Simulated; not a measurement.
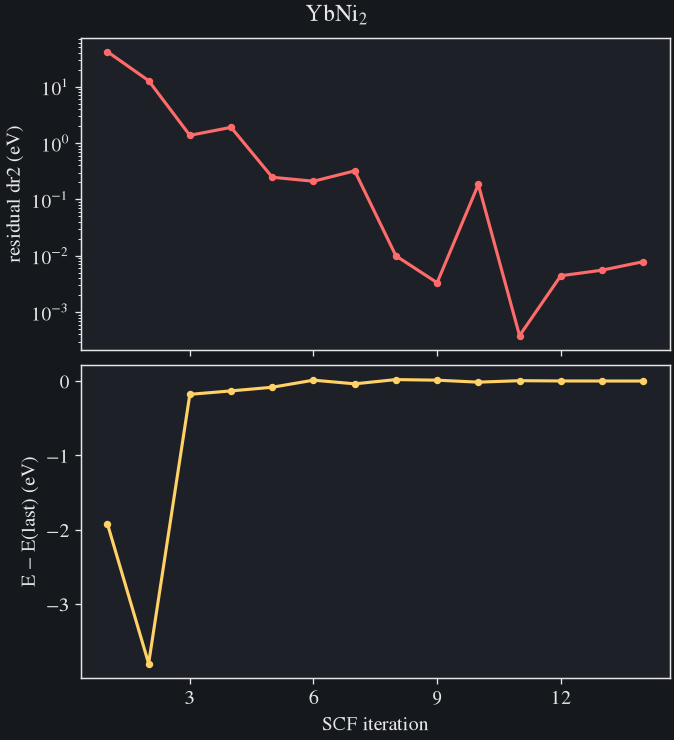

The plot shows the SCF iterations of a calculation: density residual dr2, Harris–Foulkes energy less its last value.

YbNi2 (6 atoms in the cell), run with an electronic-structure code.

```
crystal:
  lattice:
    - [0.0, 3.5965203158, 3.5965203158]
    - [3.5965203158, 0.0, 3.5965203158]
    - [3.5965203158, 3.5965203158, 0.0]
  atoms:
    - { symbol: Yb, position: [0.75, 0.75, 0.75] }
    - { symbol: Yb, position: [0.5, 0.5, 0.5] }
    - { symbol: Ni, position: [0.125, 0.125, 0.125], spin: 0.8, spin_axis: [0, 0, 1] }
    - { symbol: Ni, position: [0.625, 0.125, 0.125], spin: 0.8, spin_axis: [0, 0, 1] }
    - { symbol: Ni, position: [0.125, 0.625, 0.125], spin: 0.8, spin_axis: [0, 0, 1] }
    - { symbol: Ni, position: [0.125, 0.125, 0.625], spin: 0.8, spin_axis: [0, 0, 1] }
basis:
  ecutwfc: 420
  ecutrho_ratio: 4
kpoints:
  mp_grid: { grid: [6, 6, 6] }
hamiltonian:
  xc: rpbe
  hubbard: { sites: [{ species: Yb, l: f, u_eff: 6.0 }] }
  pseudopotentials: { kind: paw_fr }
scf:
  occupations: { method: gaussian, width: 0.05 }
output:
  forces: true
  stress: true
  write_density: true
  write_potential: true
  elf: true
  volumetric_format: npy
magnetization:
  noncollinear: true
  spin_orbit: true
```

Launched with:
```bash
dft run input.yaml --threads 4 --pin off --max-ram 7168MiB --backend cpu --events-out ev --progress --plain --runs-dir out
```

**Did the calculation converge?**

It was still iterating, at step 14, when the time limit ended it. The residual wanders between about 4 × 10⁻⁴ and 0.18 over the last 7 steps, with no lasting fall. The program keeps the magnetisation out of the quasi-Newton mixer until iteration 8 and then restarts the mixer with it.

Time and hardware: the run behind this (6 atoms in its input) was stopped at its time limit after 63 s of wall time on 4 threads of Arm Neoverse V2, with a peak memory of 2 GiB. The host was shared, and the program was a development build.
